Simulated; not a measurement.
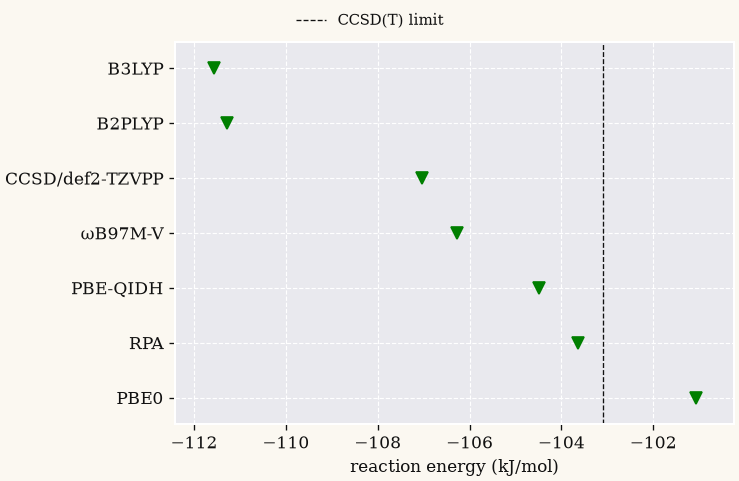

Electronic reaction energy of CH₆BrNSi (C[SiH](N)Br) + H₂O (O) → SiNH₄OBr (N[SiH](O)Br) + CH₄ (C) (SMILES in brackets) at several levels (functionals in def2-TZVPP unless a basis is named), isolated molecules at PBE0-D4 triple-zeta geometries, minima by their frequencies, no zero-point or thermal terms. The line is frozen-core CCSD(T) at the basis limit (MP2 extrapolated from triple and quadruple zeta, plus CCSD(T) less MP2 in a smaller set). B2PLYP, PBE-QIDH and RPA hold a correlation term that converges slowly with the basis, so part of the distance to the limit is basis error. No dispersion term is added to B3LYP, B2PLYP, PBE-QIDH and PBE0. The distance of CCSD/def2-TZVPP to the limit includes basis error.

### What range do the values span, the line included?

From −111.6 kJ/mol (B3LYP) to −101.1 kJ/mol (PBE0).

### Which level comes closest to the line (CCSD(T) limit), and which misses most?

Closest RPA (−103.6 kJ/mol), against −103.1 kJ/mol; farthest B3LYP (−111.6 kJ/mol).

Note: no scalar relativity up to krypton; outer-core shells are correlated without core-valence functions, which makes the correlated values less sure.
